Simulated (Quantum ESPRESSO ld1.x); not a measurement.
**Atomic calculation for Fr³⁺**

System: Fr³⁺, configuration typed as [Hg] 6p4 7d-1.
Method: radial all-electron Kohn-Sham run of Quantum ESPRESSO ld1.x with rel=1, dft='PBESOL' as typed.

## Outcome

| quantity | value |
| --- | --- |
| outcome | converged |
| total energy | −24250.2954 hartree |
| kinetic energy | 27941.8106 hartree |
| electron–nucleus energy | −60858.3459 hartree |
| Hartree energy | 9087.0845 hartree |
| exchange–correlation energy | −420.844561 hartree |
| SCF iterations | 26 |
| hardware | 1 CPU thread, shared host |
| wall time | 0.77 s |

## What is odd here

The input is odd on purpose: negative occupation. The program ran to the end, and its total energy equals that of the same run with the usual input (−24250.29536 hartree) within 10⁻⁵ hartree, so the oddity leaves no trace in it.

## Input file
```
 &input
    zed=87.0,
    iswitch=1,
    rel=1,
    dft='PBESOL',
    config='[Hg] 6p4 7d-1',
    verbosity='high',
    prefix='ld1',
    max_out_wfc=37,
    file_charge='ld1.rho',
 /
```

Command:
```bash
OMP_NUM_THREADS=1 ld1.x < ld1.in > ld1.out
```

## The program's output
```
     Program LD1 v.7.5 starts

     --------------------------- All-electron run ----------------------------

     scalar relativistic calculation

     atomic number is 87.00
     dft =PBESOL   lsd =0 sic =0 latt =0  beta=0.20 tr2=1.0E-14
     Exchange-correlation= PBESOL
                           (   1   4  10   8   0   0   0)
     mesh =2135 r(mesh) = 100.09221 a.u. xmin = -8.00 dx = 0.00800
     1 Ry =  13.60569312 eV, c = 137.03599908

     n l     nl                  e(Ry)          e(Ha)          e(eV)
     1 0     1S 1( 2.00)   -7453.877151873   -3726.938575936-101415.1651049
     2 0     2S 1( 2.00)   -1365.307328323    -682.653664162 -18575.9525277
     2 1     2P 1( 6.00)   -1154.024250208    -577.012125104 -15701.2998048
     3 0     3S 1( 2.00)    -338.330097537    -169.165048769  -4603.2154814
     3 1     3P 1( 6.00)    -278.816137324    -139.408068662  -3793.4868022
     4 0     4S 1( 2.00)     -83.396453719     -41.698226859  -1134.6665568
     4 1     4P 1( 6.00)     -63.924869374     -31.962434687   -869.7421556
     3 2     3D 1(10.00)    -222.834430876    -111.417215438  -3031.8168837
     5 0     5S 1( 2.00)     -18.358024355      -9.179012177   -249.7736457
     5 1     5P 1( 6.00)     -12.599683405      -6.299841703   -171.4274259
     4 2     4D 1(10.00)     -42.875194706     -21.437597353   -583.3467418
     6 0     6S 1( 2.00)      -4.024241811      -2.012120905    -54.7525991
     5 2     5D 1(10.00)      -6.273519863      -3.136759931    -85.3555861
     4 3     4F 1(14.00)     -20.019742308     -10.009871154   -272.3824702
     6 1     6P 1( 4.00)      -2.711387426      -1.355693713    -36.8903053

     final scf error:  2.5E-15 reached in  26 iterations

     Etot =  -48500.590727 Ry,  -24250.295363 Ha, -659884.153710 eV

     Ekin =   55883.621186 Ry,   27941.810593 Ha,  760335.400463 eV
     Encl = -121716.691715 Ry,  -60858.345857 Ha,-1656039.955420 eV
     Eh   =   18174.168923 Ry,    9087.084462 Ha,  247272.165136 eV
     Exc  =    -841.689121 Ry,    -420.844561 Ha,  -11451.763889 eV

     normalization and overlap integrals

     s(1S/1S) =  1.000000  <r> =   0.0148  <r2> =    0.0003  r(max) =   0.0090
     s(1S/2S) = -0.047168
     s(1S/3S) = -0.020670
     s(1S/4S) = -0.010397
     s(1S/5S) = -0.005027
     s(1S/6S) = -0.002151
     s(2S/2S) =  1.000000  <r> =   0.0622  <r2> =    0.0046  r(max) =   0.0526
     s(2S/3S) = -0.013485
     s(2S/4S) = -0.006454
     s(2S/5S) = -0.003085
     s(2S/6S) = -0.001317
     s(2P/2P) =  1.000000  <r> =   0.0572  <r2> =    0.0040  r(max) =   0.0444
     s(2P/3P) = -0.010317
     s(2P/4P) = -0.004697
     s(2P/5P) = -0.002125
     s(2P/6P) = -0.000829
     s(3S/3S) =  1.000000  <r> =   0.1605  <r2> =    0.0295  r(max) =   0.1487
     s(3S/4S) = -0.004764
     s(3S/5S) = -0.002192
     s(3S/6S) = -0.000929
     s(3P/3P) =  1.000000  <r> =   0.1635  <r2> =    0.0310  r(max) =   0.1499
     s(3P/4P) = -0.003948
     s(3P/5P) = -0.001720
     s(3P/6P) = -0.000667
     s(4S/4S) =  1.000000  <r> =   0.3502  <r2> =    0.1383  r(max) =   0.3309
     s(4S/5S) = -0.001580
     s(4S/6S) = -0.000654
     s(4P/4P) =  1.000000  <r> =   0.3752  <r2> =    0.1598  r(max) =   0.3528
     s(4P/5P) = -0.001265
     s(4P/6P) = -0.000480
     s(3D/3D) =  1.000000  <r> =   0.1484  <r2> =    0.0258  r(max) =   0.1217
     s(3D/4D) = -0.002899
     s(3D/5D) = -0.001081
     s(5S/5S) =  1.000000  <r> =   0.7492  <r2> =    0.6277  r(max) =   0.7019
     s(5S/6S) = -0.000414
     s(5P/5P) =  1.000000  <r> =   0.8468  <r2> =    0.8056  r(max) =   0.7851
     s(5P/6P) = -0.000295
     s(4D/4D) =  1.000000  <r> =   0.3914  <r2> =    0.1765  r(max) =   0.3556
     s(4D/5D) = -0.000882
     s(6S/6S) =  1.000000  <r> =   1.7060  <r2> =    3.2451  r(max) =   1.5622
     s(5D/5D) =  1.000000  <r> =   1.0297  <r2> =    1.2089  r(max) =   0.9067
     s(4F/4F) =  1.000000  <r> =   0.3971  <r2> =    0.1863  r(max) =   0.3129
     s(6P/6P) =  1.000000  <r> =   2.0700  <r2> =    4.7893  r(max) =   1.8628

     ------------------------ End of All-electron run ------------------------
```

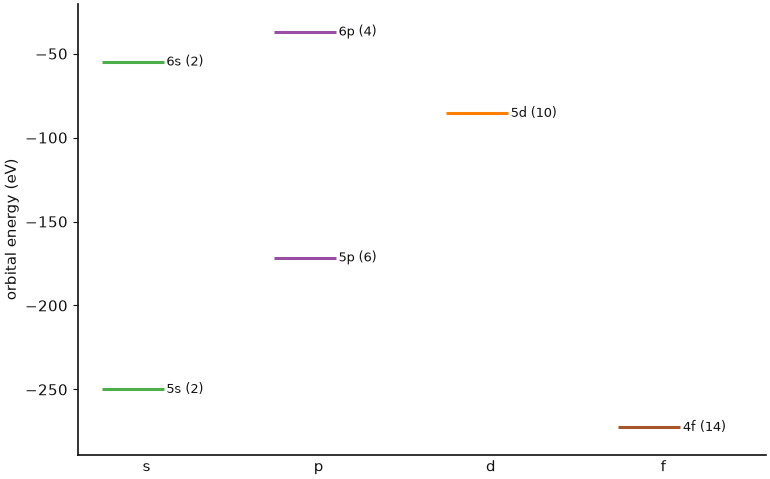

The outer levels are drawn by angular momentum (occupations in brackets). They are the filled levels of this odd run. The highest occupied level is 6p at −36.9 eV. The highest 4 occupied levels, from the top down, are 6p (−36.9 eV), 6s (−54.8 eV), 5d (−85.4 eV), 5p (−171.4 eV).

Hardware for the timed run behind this: one thread of Intel Xeon at 2.6 GHz. The machine was shared with other jobs. Quantum ESPRESSO was version 7.5.
